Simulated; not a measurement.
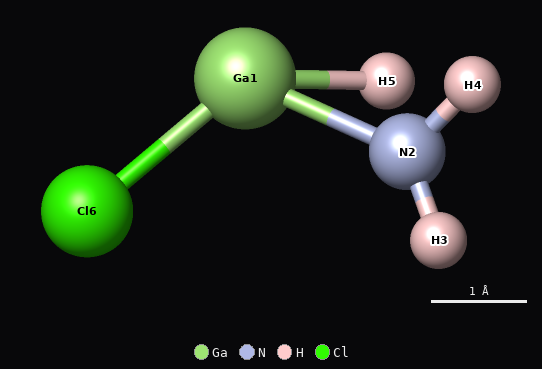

*The structure as given in the input (ball-and-stick view, seen at a tilt; atoms are numbered from 1 in the order of the input). Sticks mark near contacts.*

Bond lengths as drawn: Cl–Ga 2.20 Å, Ga–H 1.67 Å, Ga–N 1.99 Å and H–N 1.03 to 1.04 Å.

## Run report: GaNH3Cl, molecular dynamics (part 1 of 4)

The run: molecular dynamics of GaNH3Cl. Method and program: RKS PBE/def2-SVP.

It belongs to a series of runs on one base structure; here: dynamics from the highest image of the converged band. Figures and captions count atoms from 1; the log counts them from 0 in places.

### The program's output
```
Engine: dft, aarch64-unknown-linux-gnu
Functional definition: PBE
  parameter kappa = 0.804
  parameter beta = 0.06672455060314922
  exchange = pbe_x(kappa = kappa, mu = beta*pi^2/3)
  correlation = pbe_c(beta = beta)
896 factors; their error is unknown
mean field evaluation 1: about -66400.8713 eV, gradient 7.3e1 eV
mean field evaluation 2: about -66318.2746 eV, gradient 1.6e2 eV
mean field evaluation 4: about -66408.5617 eV, gradient 3.5e1 eV
mean field evaluation 8: about -66412.6161 eV, gradient 3.4e-1 eV
mean field evaluation 16: about -66412.5723 eV, gradient 7.5e-4 eV
mean field -66412.57231527 eV, -2440.6170165278 hartree, gradient 4.2e-5 eV, S^2 0.000000; 0 other end points of the search recorded, 0 dependent functions left out
the calculation of the forces begins
reference -66412.57234916 eV, -2440.6170177731 hartree; 29, 29 occupied and 50, 50 virtual orbitals, 896 factors
md step     0: t =     0.00 fs  T =   300.0 K  F+E_penalty+E_count = -66412.57231527 eV  E_kin = 0.155112 eV  conserved = -66412.41720327 eV  (29 SCF iters)
these checks for a lower state are left out or cut short: starts, cluster_reference, orbital_swaps, neighbouring_geometries, increment
896 factors; their error is unknown
mean field -66412.57031376 eV, -2440.6169429736 hartree, gradient 1.1e-5 eV, S^2 0.000000; 0 other end points of the search recorded, 0 dependent functions left out
the calculation of the forces begins
reference -66412.57034758 eV, -2440.6169442167 hartree; 29, 29 occupied and 50, 50 virtual orbitals, 896 factors
md step     1: t =     0.50 fs  T =   296.1 K  F+E_penalty+E_count = -66412.57031376 eV  E_kin = 0.153120 eV  conserved = -66412.41719401 eV  (31 SCF iters)
[... from here on the SCF iterations and repeated set-up lines of each step are left out, up to the last step ...]
md step     2: t =     1.00 fs  T =   285.3 K  F+E_penalty+E_count = -66412.56461753 eV  E_kin = 0.147486 eV  conserved = -66412.41713139 eV  (31 SCF iters)
md step     3: t =     1.50 fs  T =   269.3 K  F+E_penalty+E_count = -66412.55627651 eV  E_kin = 0.139238 eV  conserved = -66412.41703836 eV  (31 SCF iters)
md step     4: t =     2.00 fs  T =   251.2 K  F+E_penalty+E_count = -66412.54681028 eV  E_kin = 0.129867 eV  conserved = -66412.41694301 eV  (31 SCF iters)
md step     5: t =     2.50 fs  T =   233.8 K  F+E_penalty+E_count = -66412.53776615 eV  E_kin = 0.120897 eV  conserved = -66412.41686951 eV  (31 SCF iters)
md step     6: t =     3.00 fs  T =   219.5 K  F+E_penalty+E_count = -66412.53033141 eV  E_kin = 0.113498 eV  conserved = -66412.41683326 eV  (31 SCF iters)
md step     7: t =     3.50 fs  T =   209.4 K  F+E_penalty+E_count = -66412.52508490 eV  E_kin = 0.108246 eV  conserved = -66412.41683871 eV  (31 SCF iters)
md step     8: t =     4.00 fs  T =   203.2 K  F+E_penalty+E_count = -66412.52192742 eV  E_kin = 0.105049 eV  conserved = -66412.41687890 eV  (31 SCF iters)
md step     9: t =     4.50 fs  T =   199.7 K  F+E_penalty+E_count = -66412.52019757 eV  E_kin = 0.103261 eV  conserved = -66412.41693670 eV  (31 SCF iters)
md step    10: t =     5.00 fs  T =   197.2 K  F+E_penalty+E_count = -66412.51895171 eV  E_kin = 0.101964 eV  conserved = -66412.41698769 eV  (31 SCF iters)
md step    11: t =     5.50 fs  T =   194.1 K  F+E_penalty+E_count = -66412.51735538 eV  E_kin = 0.100349 eV  conserved = -66412.41700679 eV  (31 SCF iters)
md step    12: t =     6.00 fs  T =   189.8 K  F+E_penalty+E_count = -66412.51508537 eV  E_kin = 0.098110 eV  conserved = -66412.41697585 eV  (31 SCF iters)
md step    13: t =     6.50 fs  T =   185.1 K  F+E_penalty+E_count = -66412.51260715 eV  E_kin = 0.095713 eV  conserved = -66412.41689421 eV  (31 SCF iters)
md step    14: t =     7.00 fs  T =   182.6 K  F+E_penalty+E_count = -66412.51118040 eV  E_kin = 0.094398 eV  conserved = -66412.41678277 eV  (31 SCF iters)
md step    15: t =     7.50 fs  T =   185.4 K  F+E_penalty+E_count = -66412.51252632 eV  E_kin = 0.095846 eV  conserved = -66412.41667983 eV  (30 SCF iters)
md step    16: t =     8.00 fs  T =   196.5 K  F+E_penalty+E_count = -66412.51823972 eV  E_kin = 0.101616 eV  conserved = -66412.41662405 eV  (30 SCF iters)
md step    17: t =     8.50 fs  T =   217.7 K  F+E_penalty+E_count = -66412.52920172 eV  E_kin = 0.112568 eV  conserved = -66412.41663409 eV  (30 SCF iters)
md step    18: t =     9.00 fs  T =   248.7 K  F+E_penalty+E_count = -66412.54529848 eV  E_kin = 0.128601 eV  conserved = -66412.41669749 eV  (29 SCF iters)
md step    19: t =     9.50 fs  T =   287.9 K  F+E_penalty+E_count = -66412.56560990 eV  E_kin = 0.148833 eV  conserved = -66412.41677729 eV  (30 SCF iters)
md step    20: t =    10.00 fs  T =   332.9 K  F+E_penalty+E_count = -66412.58897119 eV  E_kin = 0.172139 eV  conserved = -66412.41683207 eV  (30 SCF iters)
md step    21: t =    10.50 fs  T =   382.5 K  F+E_penalty+E_count = -66412.61461036 eV  E_kin = 0.197775 eV  conserved = -66412.41683532 eV  (30 SCF iters)
md step    22: t =    11.00 fs  T =   436.7 K  F+E_penalty+E_count = -66412.64256263 eV  E_kin = 0.225778 eV  conserved = -66412.41678501 eV  (30 SCF iters)
md step    23: t =    11.50 fs  T =   497.1 K  F+E_penalty+E_count = -66412.67371596 eV  E_kin = 0.257016 eV  conserved = -66412.41669975 eV  (30 SCF iters)
md step    24: t =    12.00 fs  T =   566.5 K  F+E_penalty+E_count = -66412.70953132 eV  E_kin = 0.292922 eV  conserved = -66412.41660904 eV  (30 SCF iters)
md step    25: t =    12.50 fs  T =   648.0 K  F+E_penalty+E_count = -66412.75158638 eV  E_kin = 0.335044 eV  conserved = -66412.41654237 eV  (29 SCF iters)
md step    26: t =    13.00 fs  T =   743.8 K  F+E_penalty+E_count = -66412.80110834 eV  E_kin = 0.384586 eV  conserved = -66412.41652209 eV  (29 SCF iters)
md step    27: t =    13.50 fs  T =   855.0 K  F+E_penalty+E_count = -66412.85861794 eV  E_kin = 0.442059 eV  conserved = -66412.41655893 eV  (29 SCF iters)
md step    28: t =    14.00 fs  T =   980.8 K  F+E_penalty+E_count = -66412.92375967 eV  E_kin = 0.507110 eV  conserved = -66412.41664999 eV  (29 SCF iters)
md step    29: t =    14.50 fs  T =  1119.0 K  F+E_penalty+E_count = -66412.99535189 eV  E_kin = 0.578573 eV  conserved = -66412.41677861 eV  (29 SCF iters)
md step    30: t =    15.00 fs  T =  1266.3 K  F+E_penalty+E_count = -66413.07165673 eV  E_kin = 0.654740 eV  conserved = -66412.41691680 eV  (29 SCF iters)
md step    31: t =    15.50 fs  T =  1419.2 K  F+E_penalty+E_count = -66413.15082542 eV  E_kin = 0.733794 eV  conserved = -66412.41703158 eV  (28 SCF iters)
md step    32: t =    16.00 fs  T =  1575.0 K  F+E_penalty+E_count = -66413.23140968 eV  E_kin = 0.814313 eV  conserved = -66412.41709634 eV  (29 SCF iters)
md step    33: t =    16.50 fs  T =  1732.3 K  F+E_penalty+E_count = -66413.31275463 eV  E_kin = 0.895649 eV  conserved = -66412.41710597 eV  (29 SCF iters)
md step    34: t =    17.00 fs  T =  1891.5 K  F+E_penalty+E_count = -66413.39505150 eV  E_kin = 0.977966 eV  conserved = -66412.41708597 eV  (29 SCF iters)
md step    35: t =    17.50 fs  T =  2053.7 K  F+E_penalty+E_count = -66413.47892433 eV  E_kin = 1.061839 eV  conserved = -66412.41708577 eV  (29 SCF iters)
md step    36: t =    18.00 fs  T =  2219.4 K  F+E_penalty+E_count = -66413.56466935 eV  E_kin = 1.147516 eV  conserved = -66412.41715290 eV  (29 SCF iters)
md step    37: t =    18.50 fs  T =  2387.1 K  F+E_penalty+E_count = -66413.65153492 eV  E_kin = 1.234231 eV  conserved = -66412.41730407 eV  (29 SCF iters)
md step    38: t =    19.00 fs  T =  2552.9 K  F+E_penalty+E_count = -66413.73748076 eV  E_kin = 1.319969 eV  conserved = -66412.41751129 eV  (30 SCF iters)
md step    39: t =    19.50 fs  T =  2711.4 K  F+E_penalty+E_count = -66413.81960956 eV  E_kin = 1.401893 eV  conserved = -66412.41771637 eV  (28 SCF iters)
md step    40: t =    20.00 fs  T =  2857.0 K  F+E_penalty+E_count = -66413.89505209 eV  E_kin = 1.477188 eV  conserved = -66412.41786370 eV  (29 SCF iters)
md step    41: t =    20.50 fs  T =  2986.0 K  F+E_penalty+E_count = -66413.96182108 eV  E_kin = 1.543894 eV  conserved = -66412.41792722 eV  (29 SCF iters)
md step    42: t =    21.00 fs  T =  3097.1 K  F+E_penalty+E_count = -66414.01923593 eV  E_kin = 1.601323 eV  conserved = -66412.41791258 eV  (29 SCF iters)
md step    43: t =    21.50 fs  T =  3191.2 K  F+E_penalty+E_count = -66414.06783686 eV  E_kin = 1.649987 eV  conserved = -66412.41785015 eV  (29 SCF iters)
md step    44: t =    22.00 fs  T =  3270.8 K  F+E_penalty+E_count = -66414.10891432 eV  E_kin = 1.691135 eV  conserved = -66412.41777906 eV  (29 SCF iters)
md step    45: t =    22.50 fs  T =  3338.5 K  F+E_penalty+E_count = -66414.14389296 eV  E_kin = 1.726160 eV  conserved = -66412.41773285 eV  (29 SCF iters)
md step    46: t =    23.00 fs  T =  3396.4 K  F+E_penalty+E_count = -66414.17379403 eV  E_kin = 1.756064 eV  conserved = -66412.41773031 eV  (29 SCF iters)
md step    47: t =    23.50 fs  T =  3444.9 K  F+E_penalty+E_count = -66414.19891415 eV  E_kin = 1.781138 eV  conserved = -66412.41777567 eV  (29 SCF iters)
md step    48: t =    24.00 fs  T =  3483.1 K  F+E_penalty+E_count = -66414.21876266 eV  E_kin = 1.800908 eV  conserved = -66412.41785443 eV  (29 SCF iters)
md step    49: t =    24.50 fs  T =  3509.1 K  F+E_penalty+E_count = -66414.23229027 eV  E_kin = 1.814353 eV  conserved = -66412.41793721 eV  (28 SCF iters)
md step    50: t =    25.00 fs  T =  3520.8 K  F+E_penalty+E_count = -66414.23835833 eV  E_kin = 1.820372 eV  conserved = -66412.41798675 eV  (28 SCF iters)
md step    51: t =    25.50 fs  T =  3516.9 K  F+E_penalty+E_count = -66414.23632758 eV  E_kin = 1.818358 eV  conserved = -66412.41796977 eV  (27 SCF iters)
md step    52: t =    26.00 fs  T =  3498.2 K  F+E_penalty+E_count = -66414.22656890 eV  E_kin = 1.808694 eV  conserved = -66412.41787459 eV  (28 SCF iters)
md step    53: t =    26.50 fs  T =  3467.6 K  F+E_penalty+E_count = -66414.21063061 eV  E_kin = 1.792906 eV  conserved = -66412.41772438 eV  (28 SCF iters)
md step    54: t =    27.00 fs  T =  3429.7 K  F+E_penalty+E_count = -66414.19087346 eV  E_kin = 1.773299 eV  conserved = -66412.41757455 eV  (28 SCF iters)
md step    55: t =    27.50 fs  T =  3388.8 K  F+E_penalty+E_count = -66414.16963216 eV  E_kin = 1.752145 eV  conserved = -66412.41748691 eV  (28 SCF iters)
md step    56: t =    28.00 fs  T =  3347.5 K  F+E_penalty+E_count = -66414.14828633 eV  E_kin = 1.730792 eV  conserved = -66412.41749476 eV  (28 SCF iters)
md step    57: t =    28.50 fs  T =  3305.7 K  F+E_penalty+E_count = -66414.12676947 eV  E_kin = 1.709189 eV  conserved = -66412.41758062 eV  (28 SCF iters)
md step    58: t =    29.00 fs  T =  3261.1 K  F+E_penalty+E_count = -66414.10382576 eV  E_kin = 1.686137 eV  conserved = -66412.41768925 eV  (27 SCF iters)
md step    59: t =    29.50 fs  T =  3210.8 K  F+E_penalty+E_count = -66414.07784673 eV  E_kin = 1.660088 eV  conserved = -66412.41775911 eV  (28 SCF iters)
md step    60: t =    30.00 fs  T =  3152.6 K  F+E_penalty+E_count = -66414.04780055 eV  E_kin = 1.630045 eV  conserved = -66412.41775525 eV  (27 SCF iters)
md step    61: t =    30.50 fs  T =  3087.0 K  F+E_penalty+E_count = -66414.01377395 eV  E_kin = 1.596095 eV  conserved = -66412.41767941 eV  (27 SCF iters)
md step    62: t =    31.00 fs  T =  3016.0 K  F+E_penalty+E_count = -66413.97695225 eV  E_kin = 1.559391 eV  conserved = -66412.41756159 eV  (28 SCF iters)
md step    63: t =    31.50 fs  T =  2943.1 K  F+E_penalty+E_count = -66413.93915722 eV  E_kin = 1.521715 eV  conserved = -66412.41744236 eV  (28 SCF iters)
md step    64: t =    32.00 fs  T =  2871.8 K  F+E_penalty+E_count = -66413.90220380 eV  E_kin = 1.484845 eV  conserved = -66412.41735844 eV  (27 SCF iters)
md step    65: t =    32.50 fs  T =  2804.4 K  F+E_penalty+E_count = -66413.86731178 eV  E_kin = 1.449979 eV  conserved = -66412.41733288 eV  (27 SCF iters)
md step    66: t =    33.00 fs  T =  2741.3 K  F+E_penalty+E_count = -66413.83473150 eV  E_kin = 1.417361 eV  conserved = -66412.41737059 eV  (27 SCF iters)
md step    67: t =    33.50 fs  T =  2681.0 K  F+E_penalty+E_count = -66413.80366167 eV  E_kin = 1.386204 eV  conserved = -66412.41745764 eV  (28 SCF iters)
md step    68: t =    34.00 fs  T =  2620.5 K  F+E_penalty+E_count = -66413.77247408 eV  E_kin = 1.354911 eV  conserved = -66412.41756337 eV  (28 SCF iters)
md step    69: t =    34.50 fs  T =  2556.0 K  F+E_penalty+E_count = -66413.73921053 eV  E_kin = 1.321564 eV  conserved = -66412.41764604 eV  (27 SCF iters)
md step    70: t =    35.00 fs  T =  2484.5 K  F+E_penalty+E_count = -66413.70224488 eV  E_kin = 1.284578 eV  conserved = -66412.41766639 eV  (28 SCF iters)
md step    71: t =    35.50 fs  T =  2404.6 K  F+E_penalty+E_count = -66413.66089887 eV  E_kin = 1.243295 eV  conserved = -66412.41760367 eV  (27 SCF iters)
md step    72: t =    36.00 fs  T =  2317.6 K  F+E_penalty+E_count = -66413.61575430 eV  E_kin = 1.198283 eV  conserved = -66412.41747110 eV  (27 SCF iters)
md step    73: t =    36.50 fs  T =  2226.4 K  F+E_penalty+E_count = -66413.56844666 eV  E_kin = 1.151132 eV  conserved = -66412.41731486 eV  (28 SCF iters)
md step    74: t =    37.00 fs  T =  2134.8 K  F+E_penalty+E_count = -66413.52096631 eV  E_kin = 1.103775 eV  conserved = -66412.41719138 eV  (27 SCF iters)
md step    75: t =    37.50 fs  T =  2045.6 K  F+E_penalty+E_count = -66413.47480885 eV  E_kin = 1.057675 eV  conserved = -66412.41713433 eV  (27 SCF iters)
md step    76: t =    38.00 fs  T =  1959.9 K  F+E_penalty+E_count = -66413.43046883 eV  E_kin = 1.013334 eV  conserved = -66412.41713501 eV  (27 SCF iters)
md step    77: t =    38.50 fs  T =  1876.9 K  F+E_penalty+E_count = -66413.38759334 eV  E_kin = 0.970447 eV  conserved = -66412.41714612 eV  (29 SCF iters)
md step    78: t =    39.00 fs  T =  1795.9 K  F+E_penalty+E_count = -66413.34567770 eV  E_kin = 0.928558 eV  conserved = -66412.41712013 eV  (28 SCF iters)
md step    79: t =    39.50 fs  T =  1717.0 K  F+E_penalty+E_count = -66413.30481108 eV  E_kin = 0.887779 eV  conserved = -66412.41703210 eV  (29 SCF iters)
md step    80: t =    40.00 fs  T =  1642.4 K  F+E_penalty+E_count = -66413.26607392 eV  E_kin = 0.849181 eV  conserved = -66412.41689332 eV  (28 SCF iters)
md step    81: t =    40.50 fs  T =  1575.6 K  F+E_penalty+E_count = -66413.23139384 eV  E_kin = 0.814650 eV  conserved = -66412.41674378 eV  (29 SCF iters)
md step    82: t =    41.00 fs  T =  1520.8 K  F+E_penalty+E_count = -66413.20295798 eV  E_kin = 0.786327 eV  conserved = -66412.41663101 eV  (29 SCF iters)
md step    83: t =    41.50 fs  T =  1481.3 K  F+E_penalty+E_count = -66413.18247839 eV  E_kin = 0.765886 eV  conserved = -66412.41659261 eV  (27 SCF iters)
md step    84: t =    42.00 fs  T =  1458.2 K  F+E_penalty+E_count = -66413.17059414 eV  E_kin = 0.753948 eV  conserved = -66412.41664570 eV  (28 SCF iters)
md step    85: t =    42.50 fs  T =  1450.2 K  F+E_penalty+E_count = -66413.16657431 eV  E_kin = 0.749788 eV  conserved = -66412.41678633 eV  (28 SCF iters)
md step    86: t =    43.00 fs  T =  1453.2 K  F+E_penalty+E_count = -66413.16836526 eV  E_kin = 0.751377 eV  conserved = -66412.41698838 eV  (28 SCF iters)
md step    87: t =    43.50 fs  T =  1461.7 K  F+E_penalty+E_count = -66413.17298894 eV  E_kin = 0.755783 eV  conserved = -66412.41720639 eV  (28 SCF iters)
md step    88: t =    44.00 fs  T =  1469.6 K  F+E_penalty+E_count = -66413.17723451 eV  E_kin = 0.759847 eV  conserved = -66412.41738726 eV  (28 SCF iters)
md step    89: t =    44.50 fs  T =  1471.8 K  F+E_penalty+E_count = -66413.17846802 eV  E_kin = 0.760979 eV  conserved = -66412.41748925 eV  (28 SCF iters)
md step    90: t =    45.00 fs  T =  1465.7 K  F+E_penalty+E_count = -66413.17530151 eV  E_kin = 0.757813 eV  conserved = -66412.41748811 eV  (28 SCF iters)
md step    91: t =    45.50 fs  T =  1451.6 K  F+E_penalty+E_count = -66413.16791658 eV  E_kin = 0.750518 eV  conserved = -66412.41739861 eV  (27 SCF iters)
md step    92: t =    46.00 fs  T =  1432.3 K  F+E_penalty+E_count = -66413.15782047 eV  E_kin = 0.740549 eV  conserved = -66412.41727195 eV  (28 SCF iters)
md step    93: t =    46.50 fs  T =  1411.7 K  F+E_penalty+E_count = -66413.14706462 eV  E_kin = 0.729893 eV  conserved = -66412.41717167 eV  (28 SCF iters)
md step    94: t =    47.00 fs  T =  1392.8 K  F+E_penalty+E_count = -66413.13727516 eV  E_kin = 0.720134 eV  conserved = -66412.41714072 eV  (28 SCF iters)
md step    95: t =    47.50 fs  T =  1376.7 K  F+E_penalty+E_count = -66413.12899949 eV  E_kin = 0.711820 eV  conserved = -66412.41717911 eV  (28 SCF iters)
md step    96: t =    48.00 fs  T =  1362.5 K  F+E_penalty+E_count = -66413.12170634 eV  E_kin = 0.704459 eV  conserved = -66412.41724700 eV  (29 SCF iters)
md step    97: t =    48.50 fs  T =  1348.2 K  F+E_penalty+E_count = -66413.11438685 eV  E_kin = 0.697095 eV  conserved = -66412.41729159 eV  (29 SCF iters)
md step    98: t =    49.00 fs  T =  1332.8 K  F+E_penalty+E_count = -66413.10636312 eV  E_kin = 0.689087 eV  conserved = -66412.41727650 eV  (29 SCF iters)
md step    99: t =    49.50 fs  T =  1316.5 K  F+E_penalty+E_count = -66413.09786047 eV  E_kin = 0.680664 eV  conserved = -66412.41719638 eV  (29 SCF iters)
md step   100: t =    50.00 fs  T =  1301.7 K  F+E_penalty+E_count = -66413.09011140 eV  E_kin = 0.673039 eV  conserved = -66412.41707270 eV  (29 SCF iters)
md step   101: t =    50.50 fs  T =  1292.1 K  F+E_penalty+E_count = -66413.08503313 eV  E_kin = 0.668091 eV  conserved = -66412.41694167 eV  (28 SCF iters)
md step   102: t =    51.00 fs  T =  1291.6 K  F+E_penalty+E_count = -66413.08467171 eV  E_kin = 0.667833 eV  conserved = -66412.41683835 eV  (29 SCF iters)
md step   103: t =    51.50 fs  T =  1303.3 K  F+E_penalty+E_count = -66413.09063979 eV  E_kin = 0.673851 eV  conserved = -66412.41678878 eV  (29 SCF iters)
md step   104: t =    52.00 fs  T =  1328.5 K  F+E_penalty+E_count = -66413.10370649 eV  E_kin = 0.686904 eV  conserved = -66412.41680247 eV  (29 SCF iters)
md step   105: t =    52.50 fs  T =  1367.0 K  F+E_penalty+E_count = -66413.12364135 eV  E_kin = 0.706770 eV  conserved = -66412.41687138 eV  (29 SCF iters)
md step   106: t =    53.00 fs  T =  1416.5 K  F+E_penalty+E_count = -66413.14934100 eV  E_kin = 0.732370 eV  conserved = -66412.41697134 eV  (29 SCF iters)
md step   107: t =    53.50 fs  T =  1474.1 K  F+E_penalty+E_count = -66413.17921514 eV  E_kin = 0.762148 eV  conserved = -66412.41706714 eV  (28 SCF iters)
md step   108: t =    54.00 fs  T =  1536.9 K  F+E_penalty+E_count = -66413.21174104 eV  E_kin = 0.794618 eV  conserved = -66412.41712311 eV  (29 SCF iters)
md step   109: t =    54.50 fs  T =  1603.2 K  F+E_penalty+E_count = -66413.24601293 eV  E_kin = 0.828895 eV  conserved = -66412.41711810 eV  (28 SCF iters)
md step   110: t =    55.00 fs  T =  1673.0 K  F+E_penalty+E_count = -66413.28205206 eV  E_kin = 0.864992 eV  conserved = -66412.41705968 eV  (29 SCF iters)
md step   111: t =    55.50 fs  T =  1747.8 K  F+E_penalty+E_count = -66413.32067312 eV  E_kin = 0.903686 eV  conserved = -66412.41698725 eV  (29 SCF iters)
md step   112: t =    56.00 fs  T =  1829.5 K  F+E_penalty+E_count = -66413.36287791 eV  E_kin = 0.945923 eV  conserved = -66412.41695482 eV  (28 SCF iters)
md step   113: t =    56.50 fs  T =  1918.7 K  F+E_penalty+E_count = -66413.40903813 eV  E_kin = 0.992038 eV  conserved = -66412.41700049 eV  (29 SCF iters)
md step   114: t =    57.00 fs  T =  2013.8 K  F+E_penalty+E_count = -66413.45832910 eV  E_kin = 1.041208 eV  conserved = -66412.41712087 eV  (29 SCF iters)
```

Cost: the PBE/def2-SVP dynamics run behind this (6 atoms in its input) took 7.2 min (wall time) on one thread of Arm Neoverse V1, with a peak memory of 0.14 GiB. Command: `dft run input.yaml --threads 1 --pin off --max-ram 2048MiB --backend cpu --events-out ev --progress --plain --runs-dir out`. The host was shared, and the program was a development build.
